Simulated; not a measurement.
# How fast states decay through Y2ClO2F

Aim: relax a made-up compound, Y2ClO2F, and see how good a tunnel barrier it would be. It is built by putting Cl for part of the F in the YOF structure of space group R-3m, with the volume rescaled by atomic radii. The parent structure comes from the Materials Project.

Method: PBE DFT, plane waves, PAW files, in the first sound run; inputs show where later runs differ.

The structure was built from a prototype and need not be the compound's stable phase.

**1. Starting point**

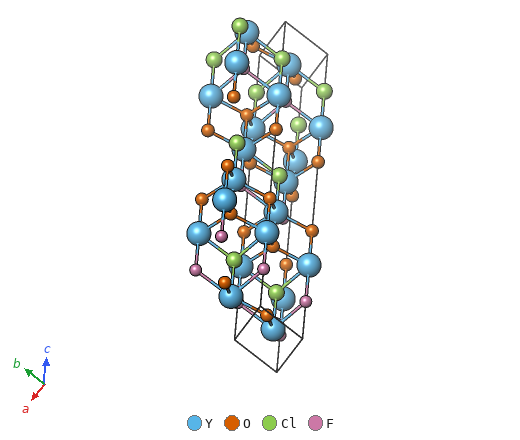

The starting structure, seen from a free direction (yttrium blue, oxygen orange, chlorine green, fluorine pink). 1×2×1 cells are drawn. This picture shows the conventional cell, with its axes. Some periodic images of atoms are drawn too.

**2. Relaxing the new crystal**

The substituted atoms don't fit the parent's cell, so cell and atoms relax together. A small smearing keeps the run stable in case the gap closes on the way.

The input, input.yaml:

```yaml
crystal:
  lattice:
    - [1.9598242318, 1.1315050478, 6.5022384561]
    - [-1.9598242318, 1.1315050478, 6.5022384561]
    - [0.0, -2.2630100956, 6.5022384561]
  atoms:
    - { symbol: "Y", position: [0.74157135, 0.74157135, 0.74157135] }
    - { symbol: "Y", position: [0.25842865, 0.25842865, 0.25842865] }
    - { symbol: O, position: [0.62116735, 0.62116735, 0.62116735] }
    - { symbol: O, position: [0.37883265, 0.37883265, 0.37883265] }
    - { symbol: Cl, position: [0.13052214, 0.13052214, 0.13052214] }
    - { symbol: F, position: [0.86947786, 0.86947786, 0.86947786] }
kpoints:
  mp_grid: { grid: [6, 6, 6] }
scf:
  occupations: { method: gaussian, width: 0.03 }
hamiltonian:
  xc: pbe
output:
  forces: true
  stress: true
relax:
  f_tol: 0.02
  max_steps: 60
  cell: {}
```

Launch:

```sh
dft run input.yaml --threads 2 --pin off --max-ram 4096MiB --backend cpu --events-out ev --progress --plain --runs-dir out
```

Numbers of over 12 decimals in the logs are rounded to 6 here.

What it wrote:

```text
basis.fft_grid_basis auto: the FFT boxes are laid along the combinations [[1, 0, -1], [0, 1, -1], [0, 0, 1]] of the cell's own vectors, 3.920, 3.920 and 6.885 Å long. The dense box has 27×27×48 points. Along the cell's own vectors, as sized, it would have 48×48×48, 3.16 times as many. Of the 6 symmetry operations that the crystal satisfies within crystal.symmetry.tolerance (time reversal apart; of a slab, those that  [...]
Engine: dft, aarch64-unknown-linux-gnu
Pseudopotentials: kind: paw
Pseudopotential: Y, paw, valence charge 11, recommended cutoff 420 eV (normal), Y.paw
Pseudopotential: O, paw, valence charge 6, recommended cutoff 420 eV (normal), O.paw
Pseudopotential: Cl, paw, valence charge 7, recommended cutoff 420 eV (normal), Cl.paw
Pseudopotential: F, paw, valence charge 7, recommended cutoff 420 eV (normal), F.paw
Functional definition: PBE
  parameter kappa = 0.804
  parameter beta = 0.066725
  exchange = pbe_x(kappa = kappa, mu = beta*pi^2/3)
  correlation = pbe_c(beta = beta)
Crystal: 6 atoms, lattice volume = 86.514 Å³
Basis set: ecut = 420 eV, 1725 PW (Γ), FFT grids on a1−a3, a2−a3, a3, exchange–correlation on 54×54×96 points (8 copies of the dense FFT grid, shifted against one another)
Bands: 30, of which v1, the nominal top of the filled ones, is band 24 counted from 1 (23 counted from 0)
Symmetry: 6 space group operations
Space group: R3m (ITA 160), of the structure as read, at distance tolerance 4.4e-5 Å
k-points: 32 of 216 (time reversal used)
Non-local potential: Y, projectors of the file, l = 0: 3, l = 1: 2, l = 2: 2, l = 3: 1
Non-local potential: O, projectors of the file, l = 0: 2, l = 1: 2, l = 2: 1
Non-local potential: Cl, projectors of the file, l = 0: 2, l = 1: 2, l = 2: 2
Non-local potential: F, projectors of the file, l = 0: 2, l = 1: 2, l = 2: 1
PAW form: soft (Blöchl's): semilocal exchange-correlation on the pseudo side does not see the compensation charge
PAW one-centre angular grid: Y, 590 points (default); XC on 64 Gauss nodes
PAW one-centre angular grid: O, 110 points (default); XC on 64 Gauss nodes
PAW one-centre angular grid: Cl, 110 points (default); XC on 64 Gauss nodes
PAW one-centre angular grid: F, 110 points (default); XC on 64 Gauss nodes
Initial density: superposition of atomic densities (neutral atoms: chi_scale 0, normalization atom), corrected by the library's trained network
Initial wavefunctions: pseudopotential atomic-orbital guess
Functional: x = pbe(κ = 0.804, μ = 0.219515), c = pbe(β = 0.066725)
SCF iter   1: F=—  HF=-10731.095709 eV  |F-HF|=—  |Δ(HF+E_count)|=         —  Δρ=1.81e-3  dr2=2.56e-3  ethr=1.77e-3  ⟨swp⟩=6.1  Hψ=4087  notcnv=0
preconditioner: auto → Resta (q_TF=auto, 2.473 Å⁻¹)  ε∞=3.8  [insulator: Δε(μ)=4.608 eV  Ē_g=15.939 eV  σ=0.030 eV  W_gap=1.00  n_scr=28 (ndim 8)  ℏωp=26.5 eV  f_vac=0.041  D(μ)=0.00/eV (n_scr^D=0)  ε∞_Penn≈3.8]
SCF iter   2: F=—  HF=-10731.092610 eV  |F-HF|=—  |Δ(HF+E_count)|=   3.10e-3  Δρ=9.91e-4  dr2=4.91e-4  ethr=5.34e-6  ⟨swp⟩=2.1  Hψ=2004  notcnv=0  defer=20
SCF iter   3: F=—  HF=-10731.092843 eV  |F-HF|=—  |Δ(HF+E_count)|=   2.33e-4  Δρ=4.36e-4  dr2=1.46e-4  ethr=1.02e-6  ⟨swp⟩=2.0  Hψ=1335  notcnv=0  defer=20
SCF iter   4: F=—  HF=-10731.092903 eV  |F-HF|=—  |Δ(HF+E_count)|=   6.02e-5  Δρ=1.43e-4  dr2=2.06e-5  ethr=3.05e-7  ⟨swp⟩=2.0  Hψ=1377  notcnv=0  defer=20
SCF iter   5: F=—  HF=-10731.092868 eV  |F-HF|=—  |Δ(HF+E_count)|=   3.55e-5  Δρ=6.89e-5  dr2=3.18e-6  ethr=4.30e-8  ⟨swp⟩=2.0  Hψ=1394  notcnv=0  defer=20
SCF iter   6: F=—  HF=-10731.092871 eV  |F-HF|=—  |Δ(HF+E_count)|=   2.72e-6  Δρ=4.75e-5  dr2=1.25e-6  ethr=6.62e-9  ⟨swp⟩=2.0  Hψ=1632  notcnv=0  defer=20
SCF iter   7: F=-10731.092871 eV  HF=-10731.092871 eV  |F-HF|=9.03e-8  |Δ(HF+E_count)|=   8.42e-8  Δρ=8.57e-6  dr2=7.47e-8  ethr=2.08e-10  ⟨swp⟩=3.0  Hψ=3813  notcnv=0
SCF 1 converged in 7 iterations: F = -10731.092871 eV  dr2 = 7.47e-8
  greatest PAW one-centre occupation: 0.993 electrons in one spin orbital (limit 2), on the Y atom at site 0 (counted from 0), in its partial waves of l = 0
relax step   1: F+E_penalty+E_count = -10731.09287089 eV  Δ(F+E_penalty+E_count) = +0.000e0 eV  max|allowed force component| = 3.629e0 eV/Å  Δτ_max = 0.0000 Å  P = +10.935 GPa  Ω = 86.514 Å³  (7 SCF iters, dr2 threshold 1.00e-7 eV, accepted)
Crystal: 6 atoms, lattice volume = 92.290 Å³
Basis set: ecut = 420 eV, 1811 PW (Γ), FFT grids on a1−a3, a2−a3, a3, exchange–correlation on 54×54×96 points (8 copies of the dense FFT grid, shifted against one another)
Initial density: handed on by an earlier stage of this run
Initial wavefunctions: those handed on with the density
iter 1 solved again at ethr=7.95e-4 eV; its pass at ethr=3.10e-3 eV (dr2=3.81e-1 eV) is discarded
SCF iter   1: F=—  HF=-10732.057937 eV  |F-HF|=—  |Δ(HF+E_count)|=         —  Δρ=1.99e-2  dr2=3.81e-1  ethr=7.95e-4  ⟨swp⟩=1.2  Hψ=5348  notcnv=0
preconditioner: auto → Resta (q_TF=auto, 2.447 Å⁻¹)  ε∞=3.6  [insulator: Δε(μ)=4.164 eV  Ē_g=15.763 eV  σ=0.030 eV  W_gap=1.00  n_scr=28 (ndim 8)  ℏωp=25.6 eV  f_vac=0.054  D(μ)=0.00/eV (n_scr^D=0)  ε∞_Penn≈3.6]
SCF iter   2: F=—  HF=-10731.965153 eV  |F-HF|=—  |Δ(HF+E_count)|=   9.28e-2  Δρ=9.86e-3  dr2=7.62e-2  ethr=7.94e-4  ⟨swp⟩=3.1  Hψ=1780  notcnv=0
SCF iter   3: F=—  HF=-10731.952751 eV  |F-HF|=—  |Δ(HF+E_count)|=   1.24e-2  Δρ=4.06e-3  dr2=1.27e-2  ethr=1.59e-4  ⟨swp⟩=3.0  Hψ=2016  notcnv=0
SCF iter   4: F=—  HF=-10731.951298 eV  |F-HF|=—  |Δ(HF+E_count)|=   1.45e-3  Δρ=1.49e-3  dr2=1.79e-3  ethr=2.65e-5  ⟨swp⟩=2.0  Hψ=1652  notcnv=0
SCF iter   5: F=—  HF=-10731.951851 eV  |F-HF|=—  |Δ(HF+E_count)|=   5.53e-4  Δρ=6.54e-4  dr2=3.77e-4  ethr=3.74e-6  ⟨swp⟩=2.0  Hψ=1453  notcnv=0  defer=1
SCF iter   6: F=—  HF=-10731.951972 eV  |F-HF|=—  |Δ(HF+E_count)|=   1.21e-4  Δρ=2.37e-4  dr2=5.15e-5  ethr=7.85e-7  ⟨swp⟩=2.0  Hψ=1402  notcnv=0  defer=1
SCF iter   7: F=—  HF=-10731.952022 eV  |F-HF|=—  |Δ(HF+E_count)|=   5.05e-5  Δρ=5.39e-5  dr2=4.20e-6  ethr=1.07e-7  ⟨swp⟩=2.0  Hψ=1339  notcnv=0  defer=1
SCF iter   8: F=-10731.952032 eV  HF=-10731.952032 eV  |F-HF|=5.60e-7  |Δ(HF+E_count)|=   9.41e-6  Δρ=1.39e-5  dr2=2.33e-7  ethr=1.25e-9  ⟨swp⟩=3.0  Hψ=3930  notcnv=0
SCF 2 converged in 8 iterations: F = -10731.952032 eV  dr2 = 2.33e-7
relax step   2: F+E_penalty+E_count = -10731.95203223 eV  Δ(F+E_penalty+E_count) = -8.592e-1 eV  max|allowed force component| = 1.278e0 eV/Å  Δτ_max = 0.1996 Å  P = +1.918 GPa  Ω = 92.290 Å³  energy of the carried Pulay correction = -1.392e-2 eV  (8 SCF iters, dr2 threshold 6.00e-7 eV, accepted)
Crystal: 6 atoms, lattice volume = 95.219 Å³
[...]
relax step  10: F+E_penalty+E_count = -10733.06656554 eV  Δ(F+E_penalty+E_count) = -1.471e-1 eV  max|allowed force component| = 1.841e-2 eV/Å  Δτ_max = 0.0000 Å  P = +1.812 GPa  Ω = 95.981 Å³  stress off target by 4.28e0 GPa  SCF on the basis re-selected at this cell (its energy is not comparable with the rows above)  (9 SCF iters)
relax step  11: F+E_penalty+E_count = -10733.11610164 eV  Δ(F+E_penalty+E_count) = -4.954e-2 eV  max|allowed force component| = 1.692e-1 eV/Å  Δτ_max = 0.0394 Å  P = +0.386 GPa  Ω = 98.416 Å³  energy of the carried Pulay correction = -6.323e-3 eV  (7 SCF iters, dr2 threshold 6.00e-7 eV, accepted)
relax step  12: F+E_penalty+E_count = -10733.12055425 eV  Δ(F+E_penalty+E_count) = -4.453e-3 eV  max|allowed force component| = 1.142e-1 eV/Å  Δτ_max = 0.0336 Å  P = +0.022 GPa  Ω = 99.841 Å³  energy of the carried Pulay correction = -1.062e-2 eV  (7 SCF iters, dr2 threshold 6.00e-7 eV, accepted)
relax step  13: F+E_penalty+E_count = -10733.12038417 eV  Δ(F+E_penalty+E_count) = +1.701e-4 eV  max|allowed force component| = 6.099e-2 eV/Å  Δτ_max = 0.0204 Å  P = +0.049 GPa  Ω = 100.114 Å³  energy of the carried Pulay correction = -1.151e-2 eV  (6 SCF iters, dr2 threshold 6.00e-7 eV, accepted)
relax step  14: F+E_penalty+E_count = -10733.12086788 eV  Δ(F+E_penalty+E_count) = -4.837e-4 eV  max|allowed force component| = 5.213e-3 eV/Å  Δτ_max = 0.0079 Å  P = +0.005 GPa  Ω = 100.089 Å³  energy of the carried Pulay correction = -1.143e-2 eV  (5 SCF iters, dr2 threshold 2.33e-7 eV, accepted)
relax step  15: F+E_penalty+E_count = -10733.14109604 eV  Δ(F+E_penalty+E_count) = -2.023e-2 eV  max|allowed force component| = 4.307e-3 eV/Å  Δτ_max = 0.0000 Å  P = +0.162 GPa  Ω = 100.089 Å³  stress off target by 5.74e-1 GPa  SCF on the basis re-selected at this cell (its energy is not comparable with the rows above)  (8 SCF iters)
relax step  16: F+E_penalty+E_count = -10733.14221720 eV  Δ(F+E_penalty+E_count) = -1.121e-3 eV  max|allowed force component| = 2.916e-2 eV/Å  Δτ_max = 0.0174 Å  P = +0.085 GPa  Ω = 100.805 Å³  energy of the carried Pulay correction = -1.657e-3 eV  (6 SCF iters, dr2 threshold 6.00e-7 eV, accepted)
relax step  17: F+E_penalty+E_count = -10733.14110194 eV  Δ(F+E_penalty+E_count) = +1.115e-3 eV  max|allowed force component| = 5.485e-2 eV/Å  Δτ_max = 0.0239 Å  P = +0.091 GPa  Ω = 101.415 Å³  energy of the carried Pulay correction = -3.127e-3 eV  (7 SCF iters, dr2 threshold 5.31e-8 eV, accepted)
relax step  18: F+E_penalty+E_count = -10733.14095290 eV  Δ(F+E_penalty+E_count) = +1.490e-4 eV  max|allowed force component| = 1.500e-2 eV/Å  Δτ_max = 0.0038 Å  P = -0.021 GPa  Ω = 101.597 Å³  energy of the carried Pulay correction = -3.578e-3 eV  (6 SCF iters, dr2 threshold 1.88e-7 eV, accepted)
relax step  19: F+E_penalty+E_count = -10733.14529454 eV  Δ(F+E_penalty+E_count) = -4.342e-3 eV  max|allowed force component| = 1.519e-2 eV/Å  Δτ_max = 0.0000 Å  P = +0.005 GPa  Ω = 101.597 Å³  stress off target by 7.82e-2 GPa  SCF on the basis re-selected at this cell (its energy is not comparable with the rows above)  (8 SCF iters)
relax step  20: F+E_penalty+E_count = -10733.14491233 eV  Δ(F+E_penalty+E_count) = +3.822e-4 eV  max|allowed force component| = 5.050e-3 eV/Å  Δτ_max = 0.0080 Å  P = +0.024 GPa  Ω = 101.847 Å³  energy of the carried Pulay correction = -5.535e-4 eV  (7 SCF iters, dr2 threshold 1.53e-8 eV, accepted)
relax step  21: F+E_penalty+E_count = -10733.14465694 eV  Δ(F+E_penalty+E_count) = +2.554e-4 eV  max|allowed force component| = 1.841e-3 eV/Å  Δτ_max = 0.0026 Å  P = -0.012 GPa  Ω = 101.968 Å³  energy of the carried Pulay correction = -8.202e-4 eV  (9 SCF iters, accepted)
iter 1 solved again at ethr=2.51e-8 eV; its pass at ethr=3.10e-3 eV (dr2=1.21e-5 eV) is discarded
SCF iter   1: F=—  HF=-10733.145620 eV  |F-HF|=—  |Δ(HF+E_count)|=         —  Δρ=5.00e-5  dr2=2.37e-7  ethr=2.51e-8  ⟨swp⟩=3.7  Hψ=7157  notcnv=0
preconditioner: auto → Resta (q_TF=auto, 2.406 Å⁻¹)  ε∞=3.4  [insulator: Δε(μ)=4.729 eV  Ē_g=15.904 eV  σ=0.030 eV  W_gap=1.00  n_scr=30 (ndim 8)  ℏωp=24.4 eV  f_vac=0.078  D(μ)=0.00/eV (n_scr^D=0)  ε∞_Penn≈3.4]
SCF iter   2: F=—  HF=-10733.145550 eV  |F-HF|=—  |Δ(HF+E_count)|=   6.92e-5  Δρ=2.45e-5  dr2=8.92e-8  ethr=4.94e-10  ⟨swp⟩=2.0  Hψ=1728  notcnv=0
SCF iter   3: F=—  HF=-10733.145558 eV  |F-HF|=—  |Δ(HF+E_count)|=   7.04e-6  Δρ=1.13e-5  dr2=1.21e-8  ethr=1.86e-10  ⟨swp⟩=2.0  Hψ=1416  notcnv=0
SCF iter   4: F=—  HF=-10733.145559 eV  |F-HF|=—  |Δ(HF+E_count)|=   1.80e-6  Δρ=1.24e-6  dr2=7.71e-10  ethr=2.53e-11  ⟨swp⟩=2.0  Hψ=1468  notcnv=0
SCF iter   5: F=—  HF=-10733.145559 eV  |F-HF|=—  |Δ(HF+E_count)|=  5.89e-10  Δρ=3.41e-7  dr2=7.30e-11  ethr=1.61e-12  ⟨swp⟩=2.0  Hψ=1664  notcnv=0
SCF iter   6: F=-10733.145559 eV  HF=-10733.145559 eV  |F-HF|=2.18e-11  |Δ(HF+E_count)|=  1.49e-10  Δρ=1.32e-7  dr2=6.07e-12  ethr=1.00e-12  ⟨swp⟩=4.0  Hψ=3104  notcnv=0
SCF 22 converged in 6 iterations: F = -10733.145559 eV  dr2 = 6.07e-12
relax step  22: F+E_penalty+E_count = -10733.14555933 eV  Δ(F+E_penalty+E_count) = -9.024e-4 eV  max|allowed force component| = 1.861e-3 eV/Å  Δτ_max = 0.0000 Å  P = -0.007 GPa  Ω = 101.968 Å³  stress off target by 1.78e-2 GPa  SCF on the basis re-selected at this cell (its energy is not comparable with the rows above)  (6 SCF iters)
basis re-selected at this cell: Δ(F+E_penalty+E_count) = -9.024e-4 eV, ΔP = +0.004 GPa vs the last step (what re-selecting the basis moved, of the pressure what is left beyond the Pulay correction that the steps carried, after the strain that the cell walked since its last selection, with what the two solves' SCF thresholds leave and, on support functions, any second-order correction that the steps lacked; it is no m [...]
SCF converged after 6 iterations
Free energy (F): -10733.145559 eV
Harris-Foulkes:  -10733.145559 eV  (|F-HF|=2.18e-11)
Internal energy: -10733.145559 eV  (E = F + TS)
E sigma→0 (E₀):  -10733.145559 eV
Fermi energy:    8.266240 eV
--- Per-component energies (eV) ---
  E_band       = -283.486625
  E_kinetic    = 1332.189272
  E_local      = -3400.822640  (includes V_loc(G=0)·N_el)
  E_nonlocal   = 296.447063
  E_hartree    = 1273.019590
  E_xc         = -685.813458
  E_vxc        = -816.806296  (∫ρ·V_xc dr)
  E_paw        = -6826.495695  (= ΣΔE_a)
  E_vpaw       = -240.540282  (= ΣTr[D̂ρ^β])
  E_aug_tail   = 0.007069  (compensation charges beyond the density's cutoff)
  E_ewald      = -2721.676761
  E_smearing   = -0.000000  (= −TS)
  E_closure    = -0.000000  (closes the sum)
  Σ components = -10733.145559   (vs F -10733.145559, Δ=0.00e0)
--- Forces (eV/Å), atoms counted from 1 ---
  atom   1  Y      0.00000000     0.00000000    -0.00186185
  atom   2  Y     -0.00000000    -0.00000000     0.00182021
  atom   3  O      0.00000000     0.00000000     0.00005156
  atom   4  O     -0.00000000    -0.00000000    -0.00063537
  atom   5  Cl     0.00000000    -0.00000000     0.00014422
  atom   6  F      0.00000000     0.00000000     0.00047772
  max |Σ_I F_I| component: 3.51e-6 eV/Å
--- Stress (GPa, compression-positive) ---
       -0.017783       0.000000       0.000000
        0.000000      -0.017783      -0.000000
        0.000000      -0.000000       0.013338
  P = ⅓ Tr σ = -0.0074 GPa (-0.074 kbar)
--- Relaxed structure (18 steps of the walk, 18 accepted, 4 SCFs on fresh bases) ---
  F+E_penalty+E_count = -10733.14555933 eV   max|allowed force component| = 1.861e-3 eV/Å   (the final SCF, on the basis selected at the relaxed cell)
  cell:  # Å, volume = 101.9676 Å³
    - [1.893854, 1.093417, 8.206891]
    - [-1.893854, 1.093417, 8.206891]
    - [0, -2.186834, 8.206891]
  atoms:
    - { symbol: Y, position: [0.718387, 0.718387, 0.718387] }
    - { symbol: Y, position: [0.269049, 0.269049, 0.269049] }
    - { symbol: O, position: [0.628020, 0.628020, 0.628020] }
    - { symbol: O, position: [0.363252, 0.363252, 0.363252] }
    - { symbol: Cl, position: [0.125192, 0.125192, 0.125192] }
    - { symbol: F, position: [0.896100, 0.896100, 0.896100] }
```

Wall time 74 s (2 threads of Arm Neoverse V2, shared host); peak memory 0.39 GiB.

Step by step:

```
step  energy less that of the first step (eV)  largest force component (eV/Å)  pressure (GPa)  volume (Å³)
   1                                   0.0000                          3.6293           10.94        86.51
   2                                  -0.8592                          1.2782            1.92        92.29
   3                                  -1.3844                          1.0848           -0.99        95.22
   4                                  -1.7479                          0.5830            2.73        94.44
   5                                  -1.8026                          0.4362           -0.33        97.31
   6                                  -1.8233                          0.1079           -0.62        96.55
   7                                  -1.8264                          0.0706            0.08        95.96
   8                                  -1.8266                          0.0160            0.06        95.95
   9                                  -1.8266                          0.0045           -0.01        95.98
 10*                                  -1.9737                          0.0184            1.81        95.98
  11                                  -2.0232                          0.1692            0.39        98.42
  12                                  -2.0277                          0.1142            0.02        99.84
  13                                  -2.0275                          0.0610            0.05       100.11
  14                                  -2.0280                          0.0052            0.01       100.09
 15*                                  -2.0482                          0.0043            0.16       100.09
  16                                  -2.0493                          0.0292            0.09       100.80
  17                                  -2.0482                          0.0548            0.09       101.41
  18                                  -2.0481                          0.0150           -0.02       101.60
 19*                                  -2.0524                          0.0152            0.00       101.60
  20                                  -2.0520                          0.0050            0.02       101.85
  21                                  -2.0518                          0.0018           -0.01       101.97
 22*                                  -2.0527                          0.0019           -0.01       101.97
```

Relaxation steps marked * repeat the geometry before them on a plane-wave basis chosen anew for their cell, so energy and pressure can jump there.

Forces are held to the 6 operations that the run works with; a distortion that breaks them can't arise in this run.

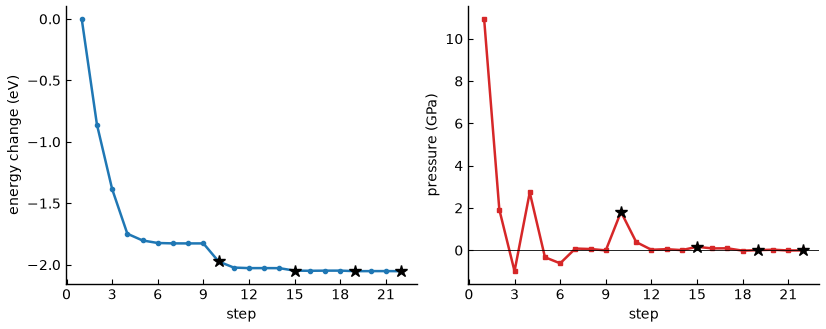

Energy and pressure along the relaxation. Stars mark steps on a basis chosen anew.

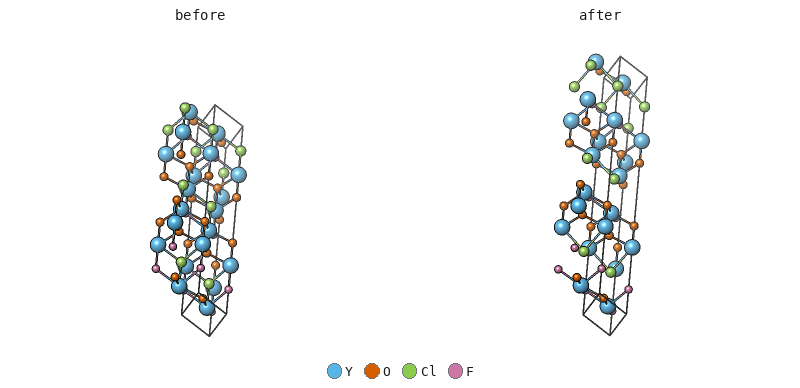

Before and after, at one scale. Bonds to atoms that aren't drawn are left out.

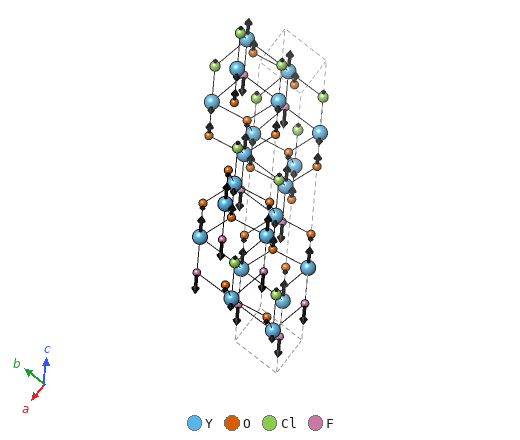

Displacements in the relaxation, exaggerated, measured against the changing cell; the longest in the cell stands for 0.66 Å. 1×2×1 conventional cells are drawn. Some periodic images of atoms are drawn too.

```
     cell as run  before  after   change
           a (Å)   6.885  8.493  +23.4 %
           b (Å)   6.885  8.493  +23.4 %
           c (Å)   6.885  8.493  +23.4 %
           α (°)   33.08  25.77  -22.1 %
           β (°)   33.08  25.77  -22.1 %
           γ (°)   33.08  25.77  -22.1 %
volume (Å³/atom)   14.42  16.99  +17.9 %
```

The atoms that moved most (Å, as changes of fractional coordinates times the final cell):

```
atom     dx     dy      dz  length
  F6  0.000  0.000   0.655   0.655
  Y1  0.000  0.000  -0.571   0.571
  O4  0.000  0.000  -0.384   0.384
  Y2  0.000  0.000   0.261   0.261
  O3  0.000  0.000   0.169   0.169
 Cl5  0.000  0.000  -0.131   0.131
```

The relaxed structure:

```xyz
6
Lattice="1.8939 1.0934 8.2069 -1.8939 1.0934 8.2069 0.0000 -2.1868 8.2069" Properties=species:S:1:pos:R:3 pbc="T T T"
Y     0.0000    0.0000   17.6872
Y     0.0000    0.0000    6.6242
O     0.0000    0.0000   15.4623
O     0.0000    0.0000    8.9435
Cl    0.0000    0.0000    3.0823
F     0.0000    0.0000   22.0626
```

Numbers from this step:

```
free energy  : -10733.1456 eV
Fermi energy : 8.266 eV
pressure     : -0.007409 GPa
```

The largest force component on a free atom ends at 0.0019 eV/Å.

(Part 1 of 3 ends here.)

[Logs are printed without paths, hosts, clocks, repeated set-up lines and the standing remarks that a program may print on its own settings, such as how far it seeks lower states.]

[Hosts, paths, dates, database ids (printed as entryN), source tags and the programs' standing remarks are cut or masked in the printed files.]
